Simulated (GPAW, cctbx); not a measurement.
# RbH: does the functional change the density? PBE, LDA and RPBE

RbH (space group Fm3̄m, No. 225), a = 6.018 Å. The same cell was run with PBE, LDA and RPBE in GPAW, and the bars show how far three structure factors of the conventional cell lie from those by PBE. The cell and the atoms were relaxed with PBE first. Core electrons are frozen as in free atoms.

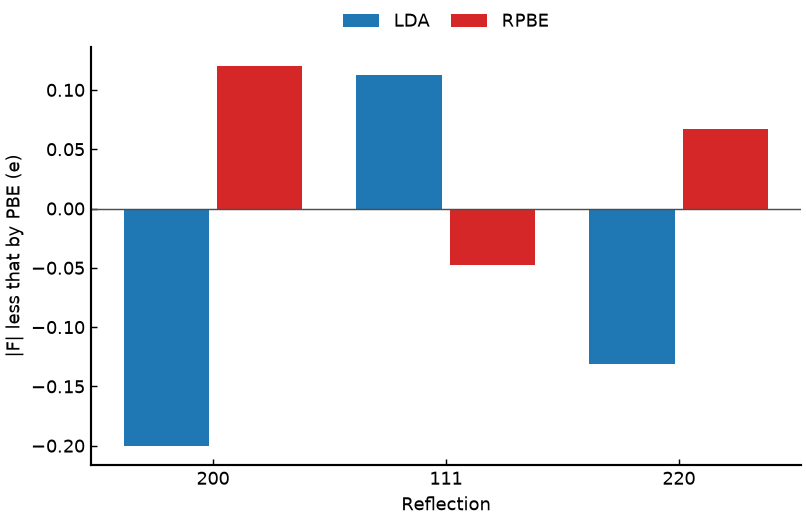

| functional | F(200) (e) | F(111) (e) | F(220) (e) |
| --- | --- | --- | --- |
| PBE | 127.286 | 124.115 | 113.128 |
| LDA | 127.086 | 124.228 | 112.997 |
| RPBE | 127.406 | 124.067 | 113.195 |

The largest difference is −0.200 e, by LDA on 200. For comparison, bonding itself changes |F| of 200 by 1.367 e with PBE, so the choice of functional is a small correction to it. The structure is taken as given: this run doesn't tell whether it is the form that the compound takes at room conditions.

Unless a measurement is named, the values are calculated.

Run times and hardware (RbH), all on 1 thread of Intel Xeon at 2.80GHz (Skylake/Cascade Lake), shared host:

| program | run | level | atoms | k-mesh | cutoff | runs | wall time |
| --- | --- | --- | --- | --- | --- | --- | --- |
| GPAW | SCF and density | PBE | 2 | 7×7×7 | 550 eV | 1 | 14 s |
| cctbx | structure factors | – | – | – | – | 3 | 0.44 to 0.6 s each |
| GPAW | SCF and density | LDA | 2 | 7×7×7 | 550 eV | 1 | 9.9 s |
| GPAW | SCF and density | RPBE | 2 | 7×7×7 | 550 eV | 1 | 12 s |

Each time is that of one step. Some steps read the files of earlier runs, which need not all be listed here.
